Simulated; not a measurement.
Run report: Hf, geometry relaxation

- system: Hf (2 atoms in the cell)
- method: DFT, PBE, PAW with the program's default frozen-core files, scalar-relativistic, no spin polarisation

The structure was built on a prototype by a generator; it need not be a known phase. It belongs to a series of runs on one base structure; here: bulk cell relaxed. Figures and captions count atoms from 1; the log counts them from 0 in places.

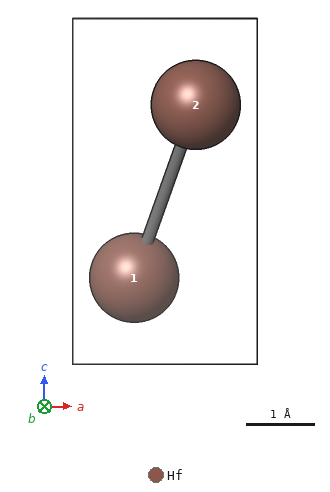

Fig. 1: The structure as given in the input (ball-and-stick view of the cell of the calculation, along the b axis; atoms are numbered from 1 in the order of the input).

Input
```yaml
crystal:
  lattice:
    - [3.1801497063, 0.0, 0.0]
    - [-1.5900748532, 2.7540904335, 0.0]
    - [0.0, 0.0, 5.1518425242]
  atoms:
    - { symbol: Hf, position: [0.3333333333, 0.6666666667, 0.25] }
    - { symbol: Hf, position: [0.6666666667, 0.3333333333, 0.75] }
kpoints:
  mp_grid: { grid: [16, 16, 9] }
scf:
  occupations: { method: fermi_dirac, width: 0.05 }
hamiltonian:
  xc: pbe
  pseudopotentials: { kind: paw }
output:
  forces: true
  stress: true
relax:
  f_tol: 0.005
  max_steps: 40
  cell: {}
```

Machine: 2 threads of Intel Xeon (Granite Rapids), 64 GiB of memory available, shared host.

Run as:
```bash
dft run input.yaml --threads 2 --pin off --max-ram 4096MiB --backend cpu --events-out ev --progress --plain --runs-dir out
```

What the program printed
```
Engine: dft, x86_64-unknown-linux-gnu
Pseudopotentials: kind: paw
Pseudopotential: Hf, paw, valence charge 26, recommended cutoff 420 eV (normal), Hf.paw
Functional definition: PBE
  parameter kappa = 0.804
  parameter beta = 0.06672455060314922
  exchange = pbe_x(kappa = kappa, mu = beta*pi^2/3)
  correlation = pbe_c(beta = beta)
Crystal: 2 atoms, lattice volume = 45.122 Å³
Basis set: ecut = 420 eV, 881 PW (Γ), exchange–correlation on 48×48×72 points (8 copies of the dense FFT grid, shifted against one another)
Bands: 32, of which v1, the nominal top of the filled ones, is band 26 counted from 1 (25 counted from 0)
Symmetry: 24 space group operations
Space group: P63/mmc (ITA 194), of the structure as read, at distance tolerance 3.6e-5 Å
k-points: 150 of 2304
Non-local potential: Hf, projectors of the file, l = 0: 3, l = 1: 2, l = 2: 2, l = 3: 3
PAW form: soft (Blöchl's): semilocal exchange-correlation on the pseudo side does not see the compensation charge
PAW one-centre angular grid: Hf, 590 points (default); XC on 64 Gauss nodes
Initial density: superposition of atomic densities (neutral atoms: chi_scale 0, normalization atom), corrected by the library's trained network
Initial wavefunctions: pseudopotential atomic-orbital guess
Functional: x = pbe(κ = 0.804, μ = 0.2195149727645171), c = pbe(β = 0.06672455060314922)
SCF iter   1: F=—  HF=-31442.723916 eV  |F-HF|=—  |Δ(HF+E_count)|=         —  Δρ=3.12e-3  dr2=2.42e-3  ethr=1.77e-3  ⟨swp⟩=4.4  Hψ=15858  notcnv=0
preconditioner: auto → Kerker (q_TF=auto, 2.794 Å⁻¹)  [metal: Δε(μ)=0.004 eV  Ē_g=17.558 eV  σ=0.050 eV  W_gap=0.02  n_scr=22 (ndim 8)  ℏωp=38.3 eV  f_vac=0.000  D(μ)=1.44/eV (n_scr^D=8)]
SCF iter   2: F=—  HF=-31442.724223 eV  |F-HF|=—  |Δ(HF+E_count)|=   3.07e-4  Δρ=1.98e-3  dr2=1.09e-3  ethr=4.65e-6  ⟨swp⟩=2.0  Hψ=6695  notcnv=0
SCF iter   3: F=—  HF=-31442.724392 eV  |F-HF|=—  |Δ(HF+E_count)|=   1.69e-4  Δρ=3.36e-4  dr2=4.48e-5  ethr=2.10e-6  ⟨swp⟩=3.0  Hψ=8734  notcnv=0
SCF iter   4: F=—  HF=-31442.724391 eV  |F-HF|=—  |Δ(HF+E_count)|=   1.71e-6  Δρ=1.95e-4  dr2=9.75e-6  ethr=8.62e-8  ⟨swp⟩=2.0  Hψ=8704  notcnv=0
SCF iter   5: F=—  HF=-31442.724389 eV  |F-HF|=—  |Δ(HF+E_count)|=   1.81e-6  Δρ=5.31e-5  dr2=6.96e-7  ethr=1.88e-8  ⟨swp⟩=2.0  Hψ=7519  notcnv=0
SCF iter   6: F=-31442.724389 eV  HF=-31442.724389 eV  |F-HF|=9.13e-10  |Δ(HF+E_count)|=   4.42e-7  Δρ=1.39e-5  dr2=5.55e-8  ethr=1.92e-10  ⟨swp⟩=5.4  Hψ=20859  notcnv=0
SCF 1 converged in 6 iterations: F = -31442.724389 eV  dr2 = 5.55e-8
  greatest PAW one-centre occupation: 0.998 electrons in one spin orbital (limit 2), on the Hf atom at site 1 (counted from 0), in its partial waves of l = 0
relax step   1: F+E_penalty+E_count = -31442.72438914 eV  Δ(F+E_penalty+E_count) = +0.000e0 eV  max|allowed force component| = 1.388e-16 eV/Å  Δτ_max = 0.0000 Å  P = -0.156 GPa  Ω = 45.122 Å³  (6 SCF iters, dr2 threshold 1.00e-7 eV, accepted)
Crystal: 2 atoms, lattice volume = 44.958 Å³
Initial density: handed on by an earlier stage of this run
Initial wavefunctions: those handed on with the density
iter 1 solved again at ethr=4.08e-7 eV; its pass at ethr=3.10e-3 eV (dr2=2.12e-4 eV) is discarded
SCF iter   1: F=—  HF=-31442.730012 eV  |F-HF|=—  |Δ(HF+E_count)|=         —  Δρ=1.17e-3  dr2=2.34e-4  ethr=4.08e-7  ⟨swp⟩=3.0  Hψ=30422  notcnv=0
preconditioner: auto → Kerker (q_TF=auto, 2.795 Å⁻¹)  [metal: Δε(μ)=0.009 eV  Ē_g=17.569 eV  σ=0.050 eV  W_gap=0.05  n_scr=22 (ndim 8)  ℏωp=38.4 eV  f_vac=0.000  D(μ)=1.52/eV (n_scr^D=8)]
SCF iter   2: F=—  HF=-31442.729993 eV  |F-HF|=—  |Δ(HF+E_count)|=   1.91e-5  Δρ=6.78e-4  dr2=9.47e-5  ethr=4.08e-7  ⟨swp⟩=1.0  Hψ=4800  notcnv=0
SCF iter   3: F=—  HF=-31442.730009 eV  |F-HF|=—  |Δ(HF+E_count)|=   1.63e-5  Δρ=7.21e-5  dr2=2.25e-6  ethr=1.82e-7  ⟨swp⟩=2.5  Hψ=7328  notcnv=0
SCF iter   4: F=—  HF=-31442.730007 eV  |F-HF|=—  |Δ(HF+E_count)|=   2.22e-6  Δρ=6.05e-5  dr2=9.32e-7  ethr=4.33e-9  ⟨swp⟩=2.0  Hψ=8753  notcnv=0
SCF iter   5: F=-31442.730007 eV  HF=-31442.730007 eV  |F-HF|=9.25e-9  |Δ(HF+E_count)|=   2.72e-7  Δρ=1.45e-5  dr2=8.57e-8  ethr=3.85e-10  ⟨swp⟩=3.7  Hψ=22899  notcnv=0
SCF 2 converged in 5 iterations: F = -31442.730007 eV  dr2 = 8.57e-8
relax step   2: F+E_penalty+E_count = -31442.73000683 eV  Δ(F+E_penalty+E_count) = -5.618e-3 eV  max|allowed force component| = 1.480e-16 eV/Å  Δτ_max = 0.0000 Å  P = +0.281 GPa  Ω = 44.958 Å³  energy of the carried Pulay correction = +4.744e-5 eV  (5 SCF iters, dr2 threshold 2.00e-7 eV, accepted)
Crystal: 2 atoms, lattice volume = 45.123 Å³
iter 1 solved again at ethr=1.06e-8 eV; its pass at ethr=3.10e-3 eV (dr2=5.51e-6 eV) is discarded
SCF iter   1: F=—  HF=-31442.730645 eV  |F-HF|=—  |Δ(HF+E_count)|=         —  Δρ=2.78e-4  dr2=9.81e-6  ethr=1.06e-8  ⟨swp⟩=4.0  Hψ=28552  notcnv=0
preconditioner: auto → Kerker (q_TF=auto, 2.794 Å⁻¹)  [metal: Δε(μ)=0.010 eV  Ē_g=17.572 eV  σ=0.050 eV  W_gap=0.05  n_scr=22 (ndim 8)  ℏωp=38.3 eV  f_vac=0.000  D(μ)=1.52/eV (n_scr^D=8)]
SCF iter   2: F=—  HF=-31442.730674 eV  |F-HF|=—  |Δ(HF+E_count)|=   2.86e-5  Δρ=1.55e-4  dr2=3.64e-6  ethr=1.06e-8  ⟨swp⟩=2.0  Hψ=8616  notcnv=0
SCF iter   3: F=—  HF=-31442.730675 eV  |F-HF|=—  |Δ(HF+E_count)|=   6.48e-7  Δρ=4.10e-5  dr2=4.52e-7  ethr=6.99e-9  ⟨swp⟩=2.0  Hψ=7451  notcnv=0
SCF iter   4: F=-31442.730674 eV  HF=-31442.730674 eV  |F-HF|=6.46e-8  |Δ(HF+E_count)|=   3.22e-7  Δρ=1.70e-5  dr2=1.05e-7  ethr=3.85e-10  ⟨swp⟩=4.9  Hψ=19502  notcnv=0
SCF 3 converged in 4 iterations: F = -31442.730674 eV  dr2 = 1.05e-7
relax step   3: F+E_penalty+E_count = -31442.73067428 eV  Δ(F+E_penalty+E_count) = -6.674e-4 eV  max|allowed force component| = 1.573e-16 eV/Å  Δτ_max = 0.0000 Å  P = -0.126 GPa  Ω = 45.123 Å³  energy of the carried Pulay correction = +7.329e-7 eV  (4 SCF iters, dr2 threshold 2.00e-7 eV, accepted)
Crystal: 2 atoms, lattice volume = 45.053 Å³
iter 1 solved again at ethr=8.34e-10 eV; its pass at ethr=3.10e-3 eV (dr2=4.34e-7 eV) is discarded
SCF iter   1: F=—  HF=-31442.730684 eV  |F-HF|=—  |Δ(HF+E_count)|=         —  Δρ=5.15e-5  dr2=5.06e-7  ethr=8.34e-10  ⟨swp⟩=3.0  Hψ=26209  notcnv=0
preconditioner: auto → Kerker (q_TF=auto, 2.794 Å⁻¹)  [metal: Δε(μ)=0.010 eV  Ē_g=17.570 eV  σ=0.050 eV  W_gap=0.05  n_scr=22 (ndim 8)  ℏωp=38.3 eV  f_vac=0.000  D(μ)=1.51/eV (n_scr^D=8)]
SCF iter   2: F=—  HF=-31442.730713 eV  |F-HF|=—  |Δ(HF+E_count)|=   2.88e-5  Δρ=2.33e-5  dr2=1.19e-7  ethr=8.34e-10  ⟨swp⟩=2.0  Hψ=8688  notcnv=0
SCF iter   3: F=—  HF=-31442.730713 eV  |F-HF|=—  |Δ(HF+E_count)|=   2.82e-9  Δρ=1.08e-5  dr2=2.96e-8  ethr=8.34e-11  ⟨swp⟩=5.0  Hψ=19033  notcnv=0
SCF iter   4: F=-31442.730713 eV  HF=-31442.730713 eV  |F-HF|=6.08e-9  |Δ(HF+E_count)|=   1.01e-8  Δρ=5.20e-6  dr2=9.22e-9  ethr=5.69e-11  ⟨swp⟩=4.9  Hψ=17731  notcnv=0
SCF 4 converged in 4 iterations: F = -31442.730713 eV  dr2 = 9.22e-9
relax step   4: F+E_penalty+E_count = -31442.73071258 eV  Δ(F+E_penalty+E_count) = -3.831e-5 eV  max|allowed force component| = 1.203e-16 eV/Å  Δτ_max = 0.0000 Å  P = +0.038 GPa  Ω = 45.053 Å³  energy of the carried Pulay correction = +2.027e-5 eV  (4 SCF iters, dr2 threshold 4.34e-8 eV, accepted)
Initial wavefunctions: pseudopotential atomic-orbital guess (no wavefunctions were taken with the density)
iter 1 solved again at ethr=4.58e-9 eV; its pass at ethr=3.10e-3 eV (dr2=2.38e-6 eV) is discarded
SCF iter   1: F=—  HF=-31442.730669 eV  |F-HF|=—  |Δ(HF+E_count)|=         —  Δρ=1.54e-5  dr2=1.92e-8  ethr=4.58e-9  ⟨swp⟩=3.9  Hψ=32278  notcnv=0
preconditioner: auto → Kerker (q_TF=auto, 2.794 Å⁻¹)  [metal: Δε(μ)=0.010 eV  Ē_g=17.571 eV  σ=0.050 eV  W_gap=0.05  n_scr=22 (ndim 8)  ℏωp=38.3 eV  f_vac=0.000  D(μ)=1.51/eV (n_scr^D=8)]
SCF iter   2: F=—  HF=-31442.730698 eV  |F-HF|=—  |Δ(HF+E_count)|=   2.90e-5  Δρ=8.28e-6  dr2=5.47e-9  ethr=3.69e-11  ⟨swp⟩=2.2  Hψ=8794  notcnv=0
SCF iter   3: F=—  HF=-31442.730698 eV  |F-HF|=—  |Δ(HF+E_count)|=   2.57e-8  Δρ=2.49e-6  dr2=1.30e-9  ethr=1.05e-11  ⟨swp⟩=2.2  Hψ=8449  notcnv=0
SCF iter   4: F=—  HF=-31442.730698 eV  |F-HF|=—  |Δ(HF+E_count)|=  9.71e-10  Δρ=9.15e-7  dr2=2.89e-10  ethr=2.50e-12  ⟨swp⟩=2.0  Hψ=8715  notcnv=0
SCF iter   5: F=-31442.730698 eV  HF=-31442.730698 eV  |F-HF|=1.09e-11  |Δ(HF+E_count)|=  4.73e-11  Δρ=1.94e-7  dr2=9.57e-12  ethr=1.00e-12  ⟨swp⟩=5.4  Hψ=26922  notcnv=0
SCF 5 converged in 5 iterations: F = -31442.730698 eV  dr2 = 9.57e-12
relax step   5: F+E_penalty+E_count = -31442.73069804 eV  Δ(F+E_penalty+E_count) = +1.455e-5 eV  max|allowed force component| = 1.480e-16 eV/Å  Δτ_max = 0.0000 Å  P = +0.038 GPa  Ω = 45.053 Å³  stress off target by 4.85e-2 GPa  SCF on the basis re-selected at this cell (its energy is not comparable with the rows above)  (5 SCF iters)
```

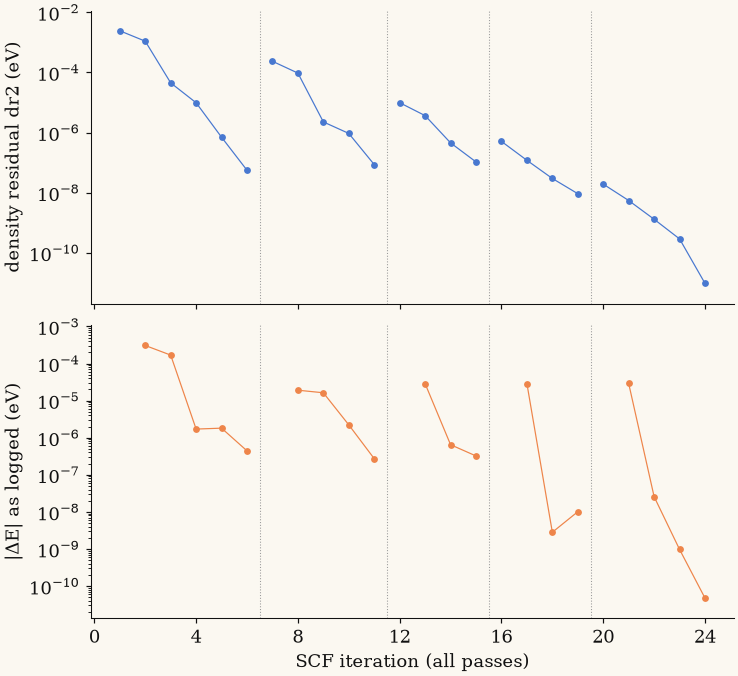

Fig. 2: Convergence of the self-consistent field: density residual dr2 and size of the energy change against the SCF iteration. The dotted lines part the SCF passes of the relaxation: geometry steps, rejected trials and re-solves on a re-selected basis. The 5 passes take 4 to 6 iterations each, 24 in all.

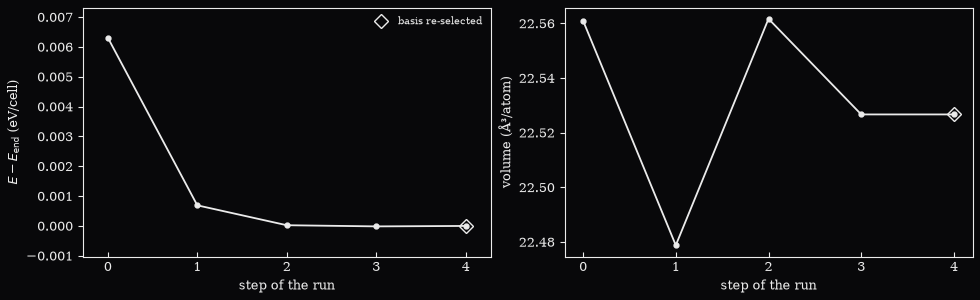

Fig. 3: Progress of the relaxation, step by step (the first geometry is step 0 here and step 1 in the log).

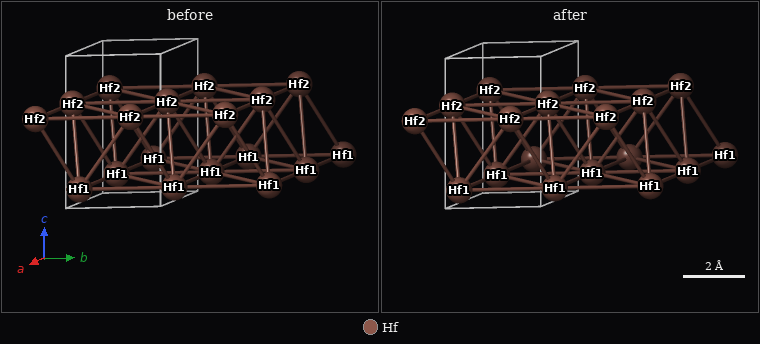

Fig. 4: Before (left) and after (right) the relaxation, at one scale (ball-and-stick view of the cell of the calculation, repeated 3 × 3 × 1, seen slightly off an axis). The atoms keep their places relative to the cell (all moves are under 0.005 Å). The volume changes by −0.2 %, with a = b 3.180 → 3.203 Å (+0.7 %), c 5.152 → 5.070 Å (−1.6 %). Among the contacts that change: Hf1–Hf2 3.163 → 3.138 Å, Hf1–Hf1 3.180 → 3.203 Å. The space group stays P6_3/mmc (No. 194). The energy falls by 6.3 meV per cell of the calculation in 3 geometry steps. All forces vanish by symmetry, so only the cell relaxes. Pressure: −0.16 GPa at the start and 0.04 GPa at the end. A last SCF at the same geometry on a re-selected plane-wave basis shifts the energy by +0.0 meV per cell of the calculation. (Atoms are counted from 1 in the order of the input.)

```
basis re-selected at this cell: Δ(F+E_penalty+E_count) = +1.455e-5 eV, ΔP = -0.001 GPa vs the last step (what re-selecting the basis moved, of the pressure what is left beyond the Pulay correction that the steps carried, after the strain that the cell walked since its last selection, with what the two solves' SCF thresholds leave and, on support functions, any second-order correction that the steps lacked; it is no measure of the basis error at this ecutwfc). This SCF's stress stands 4.85e-2 GPa from its target on what of the cell is left free (relax.cell.stress_tol is 5.00e-2 GPa) and its largest allowed force component is 1.48e-16 eV/Å (relax.f_tol is 5.00e-3 eV/Å): within both
SCF converged after 5 iterations
Free energy (F): -31442.730698 eV
Harris-Foulkes:  -31442.730698 eV  (|F-HF|=1.09e-11)
Internal energy: -31442.718028 eV  (E = F + TS)
E sigma→0 (E₀):  -31442.724363 eV
Entropy (-TS):   -0.012671 eV (-6.335 meV/atom)
Fermi energy:    19.763024 eV
--- Per-component energies (eV) ---
  E_band       = 63.945741
  E_kinetic    = 847.946564
  E_local      = -10179.297268  (includes V_loc(G=0)·N_el)
  E_nonlocal   = -2488.743281
  E_hartree    = 4786.154966
  E_xc         = -600.142004
  E_vxc        = -532.270874  (∫ρ·V_xc dr)
  E_paw        = -13855.531315  (= ΣΔE_a)
  E_vpaw       = 2844.000506  (= ΣTr[D̂ρ^β])
  E_aug_tail   = -0.000002  (compensation charges beyond the density's cutoff)
  E_ewald      = -9953.105688
  E_smearing   = -0.012671  (= −TS)
  E_closure    = -0.000000  (closes the sum)
  Σ components = -31442.730698   (vs F -31442.730698, Δ=0.00e0)
--- Forces (eV/Å), atoms counted from 1 ---
  atom   1  Hf    -0.00000000     0.00000000     0.00000000
  atom   2  Hf     0.00000000    -0.00000000     0.00000000
  max |Σ_I F_I| component: 3.70e-17 eV/Å
--- Stress (GPa, compression-positive) ---
        0.048505       0.000000      -0.000000
        0.000000       0.048505      -0.000000
       -0.000000      -0.000000       0.015491
  P = ⅓ Tr σ = 0.0375 GPa (0.375 kbar)
--- Relaxed structure (4 steps of the walk, 4 accepted, 1 SCFs on fresh bases) ---
  F+E_penalty+E_count = -31442.73069804 eV   max|allowed force component| = 1.480e-16 eV/Å   (the final SCF, on the basis selected at the relaxed cell)
  cell:  # Å, volume = 45.0534 Å³
    - [3.2031969917206196, 2.9076638230408154e-11, 0.0]
    - [-1.601598495885491, 2.7740499681414104, 0.0]
    - [0.0, 0.0, 5.070249550460097]
  atoms:
    - { symbol: Hf, position: [0.3333333333333333, 0.6666666666666666, 0.24999999999999997] }
    - { symbol: Hf, position: [0.6666666666666665, 0.3333333333333333, 0.7500000000000001] }
```

Trajectory as extended XYZ (Å, eV, eV/Å), 5 frames, from step=1 to step=5
```
2
Lattice="3.1801 0.0000 0.0000 -1.5901 2.7541 0.0000 0.0000 0.0000 5.1518" Properties=species:S:1:pos:R:3:forces:R:3 step=1 energy=-31442.72439 pressure_GPa=-0.16
Hf    0.0000    1.8361    1.2880    0.0000   0.0000   0.0000
Hf    1.5901    0.9180    3.8639    0.0000   0.0000   0.0000
2
Lattice="3.2092 0.0000 0.0000 -1.6046 2.7793 0.0000 0.0000 0.0000 5.0405" Properties=species:S:1:pos:R:3:forces:R:3 step=2 energy=-31442.73001 pressure_GPa=0.28
Hf    0.0000    1.8529    1.2601    0.0000   0.0000   0.0000
Hf    1.6046    0.9264    3.7803    0.0000   0.0000   0.0000
2
Lattice="3.2053 0.0000 0.0000 -1.6027 2.7759 0.0000 0.0000 0.0000 5.0714" Properties=species:S:1:pos:R:3:forces:R:3 step=3 energy=-31442.73067 pressure_GPa=-0.13
Hf    0.0000    1.8506    1.2679    0.0000   0.0000   0.0000
Hf    1.6027    0.9253    3.8036    0.0000   0.0000   0.0000
2
Lattice="3.2032 0.0000 0.0000 -1.6016 2.7740 0.0000 0.0000 0.0000 5.0702" Properties=species:S:1:pos:R:3:forces:R:3 step=4 energy=-31442.73071 pressure_GPa=0.04
Hf    0.0000    1.8494    1.2676    0.0000   0.0000   0.0000
Hf    1.6016    0.9247    3.8027    0.0000   0.0000   0.0000
2
Lattice="3.2032 0.0000 0.0000 -1.6016 2.7740 0.0000 0.0000 0.0000 5.0702" Properties=species:S:1:pos:R:3:forces:R:3 step=5 energy=-31442.73070 pressure_GPa=0.04
Hf    0.0000    1.8494    1.2676    0.0000   0.0000   0.0000
Hf    1.6016    0.9247    3.8027    0.0000   0.0000   0.0000
```

Summary

- outcome: converged
- space group (tolerance 0.01 Å): P6₃/mmc (194)
- electrons treated: 52
- free energy: −31442.7307 eV
- Fermi energy: 19.763 eV
- pressure: 0.04 GPa
- final volume: 45.05 Å³
- largest force (length of the vector) at the end: under 0.001 eV/Å
- final cell: a = 3.203 Å, b = 3.203 Å, c = 5.070 Å, α = 90.00°, β = 90.00°, γ = 120.00°
- wall time: 10 s (CPU time 19 s)
- peak memory: 0.5 GiB

Notes

Spin–orbit coupling is left out, which matters for Hf.
